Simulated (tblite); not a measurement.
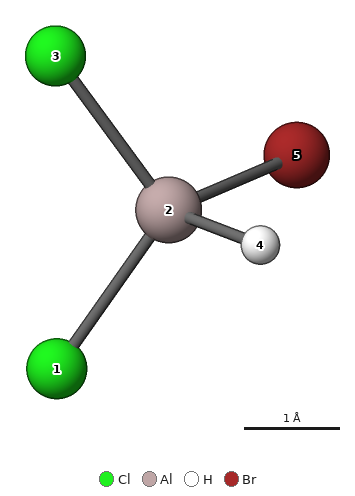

*The input geometry (ball-and-stick view, seen at an oblique angle; atoms are numbered from 1 in the order of the input). Sticks mark near contacts.*

Frequency calculation, with input and output: AlHBrCl2 (charge −1)

- system: AlHBrCl2, charge −1
- method: GFN2-xTB harmonic vibrations, gas phase (tblite 0.8.0)

**Input**
```
{"job": {"kind": "ir", "xc": "GFN2-xTB", "basis": "xTB"}, "charge": -1, "multiplicity": 1}
Cl    -1.700062    -0.917583    -0.294577
Al     0.027666     0.050554     0.404084
Cl     1.762686    -0.870973    -0.338694
H      0.000945     1.536171    -0.068415
Br     0.054346     0.116743     2.721917
```

The first line tells a small driver script what to run in tblite; the rest is the geometry in Å.

Launched with:
```bash
OMP_NUM_THREADS=1 python <driver script> task.json out
```

**Output**
```
mode    cm-1     km/mol
  1     102.0      2.50
  2     110.6      3.47
  3     168.9      9.44
  4     338.1     14.24
  5     445.2     30.38
  6     467.1     68.27
  7     615.9    392.33
  8     633.1    338.91
  9    1691.5    247.29
ZPE 27.349  H(298)-E 45.784  G(298)-E -57.737 kJ/mol  S 347.21 J/(mol K)
```

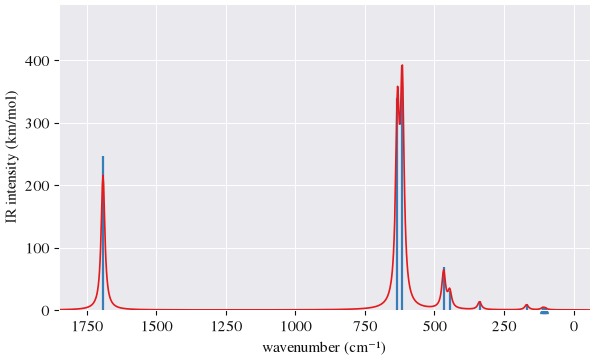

*Harmonic infrared spectrum, unscaled: sticks (degenerate modes added up, dark ones marked on the axis) with a Lorentzian envelope of 16 cm⁻¹ full width, scaled to the tallest stick.*

9 modes from 102 to 1692 cm⁻¹, none imaginary. The strongest line is at 616 cm⁻¹ (392 km/mol). All modes, in cm⁻¹ (km/mol): 102 (2.5), 111 (3.5), 169 (9.4), 338 (14.2), 445 (30), 467 (68), 616 (392), 633 (339), 1692 (247).

**Results in brief**

| quantity | value |
| --- | --- |
| outcome | converged |
| total energy | −415.3299 eV |
| zero-point energy | 6.5370 kcal/mol |
| hardware | 1 CPU thread, shared host |
| peak memory | 0.33 GiB |

Time and hardware: the GFN2-xTB harmonic vibrations run behind this (5 atoms in its input) needed 0.25 s of wall time on one thread of Intel Xeon Platinum 8259CL. The machine was shared with other jobs, which can slow a run.
